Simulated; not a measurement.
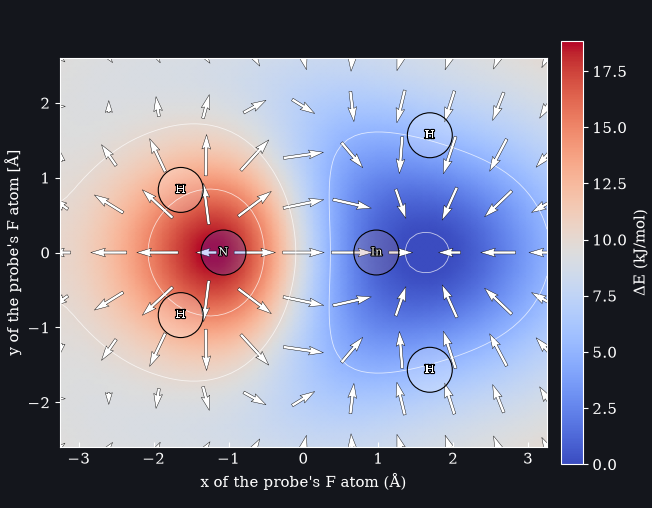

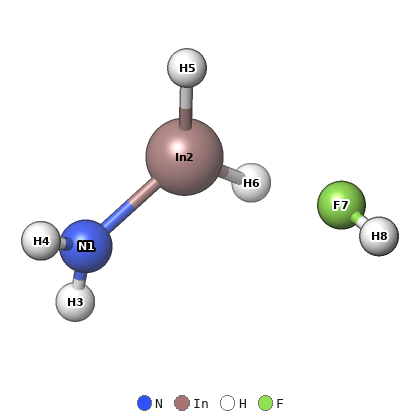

Energy landscape of H₄InN (SMILES [NH2][InH2]) with the probe HF. The probe is moved over a plane parallel to the molecule's main plane, 2.70 Å above it. The first coordinate is: x of the probe's F atom; the second: y of the probe's F atom. Nothing is relaxed (molecule and probe rigid, the probe upright with F nearest the plane). The scan uses an 11 × 9 grid. Energies are in kJ/mol, from the lowest grid point. Computed with RKS B3LYP-D4/def2-SVPD.

In the figure: a smooth colour map with a few white contour lines, arrows along the force (downhill), their lengths compressed, labelled circles for the molecule's atoms, projected on the plane. Between grid points the surface is interpolated. The second picture is the structure at the lowest point.

Describe this landscape.

Answer. The lowest grid point is at x of the probe's F atom = 1.95 Å, y of the probe's F atom = 0.00 Å. The bottom of the well lies between grid points, at about x of the probe's F atom = 1.66 Å, y of the probe's F atom = 0.00 Å, about 0.23 kJ/mol lower on the interpolated surface. No other kind of well shows on this grid. The highest grid point, x of the probe's F atom = −1.30 Å, y of the probe's F atom = 0.00 Å, lies 18.9 kJ/mol above the lowest. Fitted over the points near the minimum, the curvatures are about 0.055 and 0.068 eV/Å² along the soft and the stiff direction.

Grid values (kJ/mol):

```csv
"y of the probe's F atom ↓, x of the probe's F atom →",−3.25,−2.60,−1.95,−1.30,−0.65,0.00,0.65,1.30,1.95,2.60,3.25
2.60,9.5,9.3,9.1,9.0,8.6,8.2,8.1,8.4,8.9,9.4,9.9
1.95,9.4,9.3,9.3,9.3,8.5,7.1,6.3,6.5,7.2,7.9,8.7
1.30,9.6,10.0,11.1,11.9,10.4,6.9,4.3,3.7,4.4,5.7,7.1
0.65,10.0,11.4,14.1,16.4,14.2,8.0,3.0,1.1,1.4,3.2,5.5
0.00,10.3,12.1,15.8,18.9,16.3,8.8,2.7,0.1,0.0,2.0,4.8
−0.65,10.0,11.4,14.1,16.4,14.2,8.0,3.0,1.1,1.4,3.2,5.5
−1.30,9.6,10.0,11.1,11.9,10.4,6.9,4.3,3.7,4.4,5.7,7.1
−1.95,9.4,9.3,9.3,9.3,8.5,7.1,6.3,6.5,7.2,7.9,8.7
−2.60,9.5,9.3,9.1,9.0,8.6,8.2,8.1,8.4,8.9,9.4,9.9
```

Time for the 99 points that were run: 11 min on 1 thread of Intel(R) Xeon(R) Platinum 8259CL CPU @ 2.50GHz (Skylake/Cascade Lake), with other jobs on the host.
